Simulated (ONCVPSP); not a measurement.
# Cu: generating and testing an ONCV potential

Aim: build the potential from the settings below, then test how well it stands in for the atom: other configurations, scattering, ghost states and the plane-wave cutoff that it needs.

Program: ONCVPSP 4.0.1.1 (patched build). Reference atom: PBEsol, scalar-relativistic, spherical and spin-unpolarised. All values are calculated.

### 1 The atom and the settings

Typed settings, in words:

| Item | Value |
| --- | --- |
| element | copper (Cu, Z = 29) |
| type | optimised norm-conserving Vanderbilt (ONCV) |
| frozen core | [Ne] |
| valence charge | 19 |
| reference configuration | 3s2 3p6 3d10 4s1 |
| partial waves | 3s+4s: rc 1.30 bohr, ncon 3, nbas 7, qcut 12.9 1/bohr, 2 projectors; 3p: rc 1.05 bohr, ncon 5, nbas 10, qcut 15.1 1/bohr, 2 projectors, debl 0.8 Ha; 3d: rc 1.35 bohr, ncon 5, nbas 10, qcut 12.6 1/bohr, 2 projectors, debl 3.7 Ha |
| local potential | polynomial inside 0.80 bohr (lpopt 5, dvloc0 0 Ha) |
| core correction | not asked for |

The nodes and maxima of the atom's own shells, from an earlier all-electron run, set the scale for the radii.

All-electron outer shells of the reference configuration (PBEsol, scalar-relativistic, ld1.x):

```csv
shell,level (eV),outermost node (bohr),outermost maximum (bohr)
2p,-916.42,–,0.16
3s,-114.40,0.29,0.61
3p,-72.00,0.26,0.62
3d,-5.06,–,0.60
4s,-4.61,0.89,2.27
4p,-0.64,0.98,3.56
```

### 2 The generation run

Contents of Cu.dat:

```
# ATOM AND REFERENCE CONFIGURATION
# atsym  z   nc   nv     iexc    psfile
  Cu 29.00    3    4  -116133      upf
#
#   n    l    f
    1    0    2.00
    2    0    2.00
    2    1    6.00
    3    0    2.00
    3    1    6.00
    3    2   10.00
    4    0    1.00
#
# PSEUDOPOTENTIAL AND OPTIMIZATION
# lmax
    2
#
#   l,   rc,      ep,       ncon, nbas, qcut
    0    1.30    0.00    3    7   12.90
    1    1.05    0.00    5   10   15.10
    2    1.35    0.00    5   10   12.60
#
# LOCAL POTENTIAL
# lloc, lpopt,  rc(5),   dvloc0
    4    5    0.80    0.00
#
# VANDERBILT-KLEINMAN-BYLANDER PROJECTORs
# l, nproj, debl
    0    2    1.20
    1    2    0.80
    2    2    3.70
#
# MODEL CORE CHARGE
# icmod, fcfact, rcfact
    0    0.00    0.00
#
# LOG DERIVATIVE ANALYSIS
# epsh1, epsh2, depsh
   -6.00    5.00    0.04
#
# OUTPUT GRID
# rlmax, drl
    6.00    0.01
#
# TEST CONFIGURATIONS
# ncnf
    4
# nvcnf
#   n    l    f
    4
    3    0    2.00
    3    1    6.00
    3    2   10.00
    4    0    0.00
#
    4
    3    0    2.00
    3    1    6.00
    3    2    9.00
    4    0    0.00
#
    4
    3    0    2.00
    3    1    6.00
    3    2    8.00
    4    0    0.00
#
    5
    3    0    2.00
    3    1    6.00
    3    2    9.00
    4    0    1.00
    4    1    1.00
#
```

Launch:

```
$ oncvpsp.x < Cu.dat > Cu.out
```

Output in Cu.out (without the consistency checks and plot data):

```text
ONCVPSP  (Optimized Norm-Conservinng Vanderbilt PSeudopotential)
scalar-relativistic version 4.0.1.1, modified

#   n    l    f        energy (Ha)
    1    0    2.00    -3.2497347E+02
    2    0    2.00    -3.9007500E+01
    2    1    6.00    -3.3677990E+01
    3    0    2.00    -4.2042910E+00
    3    1    6.00    -2.6459231E+00
    3    2   10.00    -1.8594224E-01
    4    0    1.00    -1.6936025E-01

Reference configufation results
  iterations    41
  all-electron total energy (Ha)   -1.65349048D+03

Begin loop to  construct optimized pseudo wave functions
and semi-local pseudopoentials for all angular momenta

Calculating optimized projector #   1

 for l=   0

    Fraction of norm inside rc  0.968664
    Optimizing pswf for qcut=  12.90 a_B^-1,  ecut=  83.26 Ha
    Residual kinetic energy error=  1.54D-09 Ha

    Energy error per electron        Cutoff
         Ha          eV             Ha
         0.01000     0.27211       33.14
         0.00100     0.02721       45.50
         0.00010     0.00272       55.26
         0.00001     0.00027       62.90

Calculating optimized projector #   2

 for l=   0

    Fraction of norm inside rc  0.042489
    Optimizing pswf for qcut=  12.90 a_B^-1,  ecut=  83.26 Ha
    Residual kinetic energy error=  4.79D-10 Ha

    Energy error per electron        Cutoff
         Ha          eV             Ha
         0.01000     0.27211        9.71
         0.00100     0.02721       34.86
         0.00010     0.00272       47.46
         0.00001     0.00027       57.38

WARNING wellstate: negative energy specified for n= 4 l=  1
WARNING scattering state with energy  0.25000000
WARNING will be used for the first projector

   Wellstate for l =  1  n =  4
     eigenvalue =   0.2500
     asymptotic potential =   0.7500
     half-point radius =  3.4935

Calculating optimized projector #   1

 for l=   1

    Fraction of norm inside rc  0.846600
    Optimizing pswf for qcut=  15.09 a_B^-1,  ecut= 113.85 Ha
    Residual kinetic energy error=  1.84D-07 Ha

    Energy error per electron        Cutoff
         Ha          eV             Ha
         0.01000     0.27211       34.29
         0.00100     0.02721       43.32
         0.00010     0.00272       76.84
         0.00001     0.00027       93.16

Calculating optimized projector #   2

 for l=   1

    Fraction of norm inside rc  0.034451
    Optimizing pswf for qcut=  15.09 a_B^-1,  ecut= 113.85 Ha
    Residual kinetic energy error=  2.84D-08 Ha

    Energy error per electron        Cutoff
         Ha          eV             Ha
         0.01000     0.27211       25.04
         0.00100     0.02721       35.15
         0.00010     0.00272       44.48
         0.00001     0.00027       80.79

   Wellstate for l =  2  n =  5
     eigenvalue =   3.5141
     asymptotic potential =   4.0141
     half-point radius =  2.6651

Calculating optimized projector #   1

 for l=   2

    Fraction of norm inside rc  0.767301
    Optimizing pswf for qcut=  12.60 a_B^-1,  ecut=  79.43 Ha
    Residual kinetic energy error=  1.84D-05 Ha

    Energy error per electron        Cutoff
         Ha          eV             Ha
         0.01000     0.27211       53.26
         0.00100     0.02721       62.76
         0.00010     0.00272       70.67
         0.00001     0.00027      230.96

Calculating optimized projector #   2

 for l=   2

    Fraction of norm inside rc  0.126341
    Optimizing pswf for qcut=  12.60 a_B^-1,  ecut=  79.43 Ha
    Residual kinetic energy error=  2.29D-05 Ha

    Energy error per electron        Cutoff
         Ha          eV             Ha
         0.01000     0.27211       54.95
         0.00100     0.02721       65.93
         0.00010     0.00272       74.39
         0.00001     0.00027      100.82

Construct Vanderbilt / Kleinmman-Bylander projectors

B matrix Hermiticity error, ll=   0
   1   2    4.1970E-04

  Orthonormal projector coefficients  1.7453E+01  2.5618E+00

B matrix Hermiticity error, ll=   1
   1   2    3.3691E-04

  Orthonormal projector coefficients  7.6262E+00  1.0182E+00

B matrix Hermiticity error, ll=   2
   1   2   -3.8960E-04

  Orthonormal projector coefficients -7.7297E+00 -2.9942E+00

Pseudoatom total energy -193.537583

Diagnostic tests using Vanderbilt-Kleinman-Bylander pseudopotentials
  1 or more projectors used as specified by nproj input data

   l    rcore       rmatch      e in        delta e   norm test  slope test

   0   1.3049077   1.3445275  -4.2042910   0.0000083   1.0002382   1.0002131
   0   1.3049077   1.3445275  -0.1693602   0.0000043   1.0000389   1.0000277

   1   1.0520890   1.0840327  -2.6459231   0.0000058   1.0001978   1.0002275
   1   1.0520890   1.0840327   0.2500000   0.0000798   1.0004356   1.0004356

   2   1.3525947   1.3936624  -0.1859422  -0.0000028   1.0001100   1.0001179
   2   1.3525947   1.3936624   3.5140578   0.0000991   1.0001915   1.0001915

 Testing for bound ghosts
   n   l    E NL Schr. Eq   E Basis Diag.   E Cutoff

   1   0       -4.204283       -4.204279    111.89
   2   0       -0.169356       -0.030362    111.89

   2   1       -2.645917       -2.645745    452.30

   3   2       -0.185945       -0.180868    303.00

 Testing for highly-localized positive-energy ghosts
       l    <radius>/rc     E Basis Diag.   E Cutoff

Test configuration 0

   n   l     f        eae           eps        diff
   1   0  2.0000 -324.97347039
   2   0  2.0000  -39.00749990
   2   1  6.0000  -33.67798976
   3   0  2.0000   -4.20429104   -4.20428274    8.30D-06
   3   1  6.0000   -2.64592314   -2.64591739    5.75D-06
   3   2 10.0000   -0.18594224   -0.18594504   -2.80D-06
   4   0  1.0000   -0.16936025   -0.16935598    4.27D-06

    Total energies and differences
      AE_ref= -1.65349048D+03  AE_tst= -1.65349048D+03  dif=  0.00D+00
      PS_ref= -1.93537583D+02  PS_tst= -1.93537583D+02  dif=  2.25D-11
      PSP excitation error= -2.25D-11

Test configuration 1

   n   l     f        eae           eps        diff
   1   0  2.0000 -325.28907822
   2   0  2.0000  -39.31314948
   2   1  6.0000  -33.98450218
   3   0  2.0000   -4.51954537   -4.51887009    6.75D-04
   3   1  6.0000   -2.96243084   -2.96183652    5.94D-04
   3   2 10.0000   -0.50135177   -0.50145167   -9.99D-05

    Total energies and differences
      AE_ref= -1.65349048D+03  AE_tst= -1.65319260D+03  dif=  2.98D-01
      PS_ref= -1.93537583D+02  PS_tst= -1.93239846D+02  dif=  2.98D-01
      PSP excitation error=  1.41D-04

Test configuration 2

   n   l     f        eae           eps        diff
   1   0  2.0000 -325.91458699
   2   0  2.0000  -39.95090070
   2   1  6.0000  -34.62084051
   3   0  2.0000   -5.14282741   -5.14261279    2.15D-04
   3   1  6.0000   -3.58067272   -3.58061817    5.46D-05
   3   2  9.0000   -1.08797326   -1.08776459    2.09D-04

    Total energies and differences
      AE_ref= -1.65349048D+03  AE_tst= -1.65240935D+03  dif=  1.08D+00
      PS_ref= -1.93537583D+02  PS_tst= -1.92456472D+02  dif=  1.08D+00
      PSP excitation error=  2.23D-05

Test configuration 3

psatom: WARNING lschvkbb convergence error n,l,iter=   3   2   3
ea(ii),et,emin,emax -1.859450E-01 -2.045395E-01 -2.045395E-01 -2.045395E-01
run_config: WARNING for fully non-local PS atom, stg. 1
 WARNING no output for configuration 4

Test configuration 4

   n   l     f        eae           eps        diff
   1   0  2.0000 -325.24255303
   2   0  2.0000  -39.29375499
   2   1  6.0000  -33.96235990
   3   0  2.0000   -4.47626538   -4.47627437   -8.99D-06
   3   1  6.0000   -2.91337700   -2.91354878   -1.72D-04
   3   2  9.0000   -0.42641368   -0.42564213    7.72D-04
   4   0  1.0000   -0.26285469   -0.26300431   -1.50D-04
   4   1  1.0000   -0.07730706   -0.07732668   -1.96D-05

    Total energies and differences
      AE_ref= -1.65349048D+03  AE_tst= -1.65323819D+03  dif=  2.52D-01
      PS_ref= -1.93537583D+02  PS_tst= -1.93285609D+02  dif=  2.52D-01
      PSP excitation error=  3.10D-04
```

It took 6.5 s on 1 thread of Neoverse-N1, shared host.

The projector energies used in the p channel were -2.646, 0.250 Ha; the program set a typed value aside.

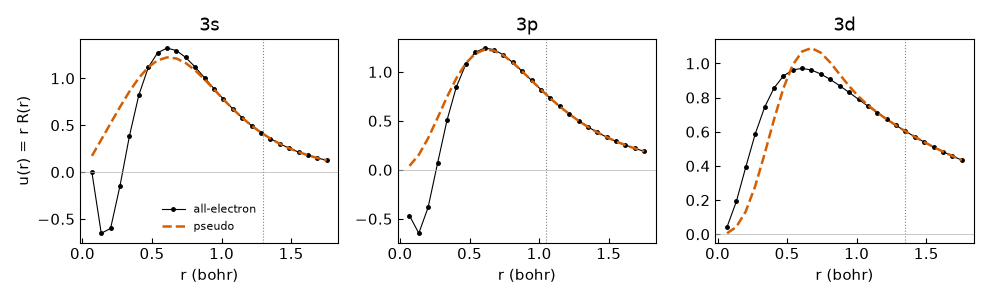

All-electron and pseudo partial waves (3s, 3p, 3d), with the matching radii dotted. The curves join 26 sampled radii, too few to resolve the innermost nodes.

### 3 Transferability, from the output's test configurations

1 test gave no usable energy difference (3s2 3p6 3d8 4s0).

Excitation and ionisation energies from 3s2 3p6 3d10 4s1, with the error of the potential.

| valence configuration | charge | ΔE all-electron (eV) | error AE − PS (meV) |
| --- | --- | --- | --- |
| 3s2 3p6 3d10 4s0 | +1 | 8.106 | +3.8 |
| 3s2 3p6 3d9 4s0 | +2 | 29.419 | +0.6 |
| 3s2 3p6 3d9 4s1 4p1 | 0 | 6.865 | +8.4 |

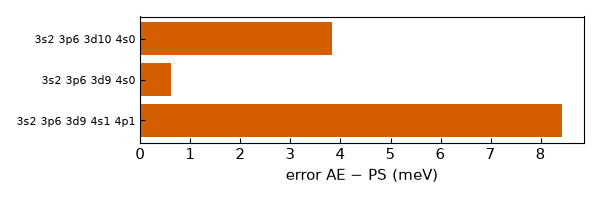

Error of the potential in each test configuration.

### 4 Logarithmic derivatives

Taken from the files of the generation run. The phase is arctan(r·R′/R) of the radial function R, unwrapped, with energies in Ha. A pole is an energy at which the radial function vanishes at the test radius. The pseudo phase is shifted by a multiple of π to meet the all-electron one at the reference energy. Levels narrower than the energy grid can be missing from the poles. The last column is the largest difference on the grid between −0.5 and +0.5 Ha.

| channel | radius (bohr) | reference (Ha) | poles AE | poles PS | window around the reference with phases within 0.05 rad (Ha) | largest difference near zero (rad) |
| --- | --- | --- | --- | --- | --- | --- |
| s | 1.32 | -0.17 | -3.80 | -3.80 | the whole range | 0.000 |
| p | 1.06 | -2.65 | -0.94 | -0.94 | the whole range | 0.000 |
| d | 1.37 | -0.19 | 0.51 | 0.51 | the whole range | 0.000 |

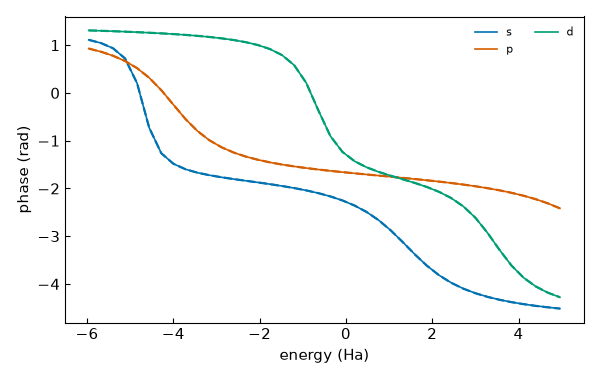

Phases by channel: all-electron solid, pseudo dashed.

### 5 Plane-wave cutoff and ghosts

Read off the output, the cutoffs (Ha) at which the residual kinetic energy of the hardest occupied pseudo-wave falls to 1 and 0.1 mHa per electron: 63 Ha and 77 Ha.

The program's own ghost test: no bound ghost flagged; no localised positive-energy state flagged.

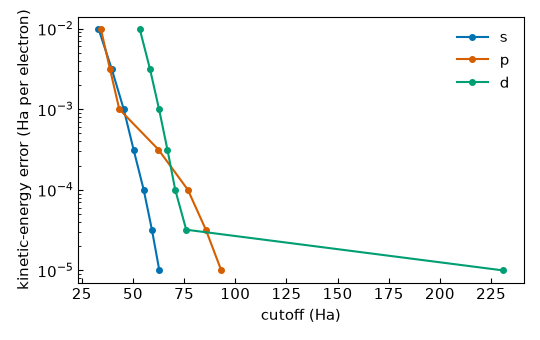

Convergence profile of the first projector's wave in each channel.

### 6 Outcome

| quantity | value |
| --- | --- |
| cutoffs for 1 and 0.1 mHa per electron, occupied waves | 63 Ha and 77 Ha |
| bound ghosts | none found |
| GHOST(+) flags | none at low energy |
| largest test error (AE − PS) | +8.4 meV, for 3s2 3p6 3d9 4s1 4p1 (1 test unsolved) |
| largest phase difference near zero energy, channels read | 0.000 rad |
| projector energies reset by the program | p: -2.646, 0.250 Ha |

The worst unpolarised test, 3s2 3p6 3d9 4s1 4p1, is off by 8.4 meV on 6.9 eV; by total energies transferability rates as good where solved. Of the tests 1 gave no usable energy difference, which is a warning in itself. By its cutoff, 63 Ha for the looser tolerance, it is hard. At the looser tolerance the 3d wave is the slowest; 3s needs 46 Ha. It is free of bound ghosts as far as tested. Near zero energy the phases of the channels with partial waves agree within 0.001 rad. All of this concerns the isolated atom, not yet a solid.
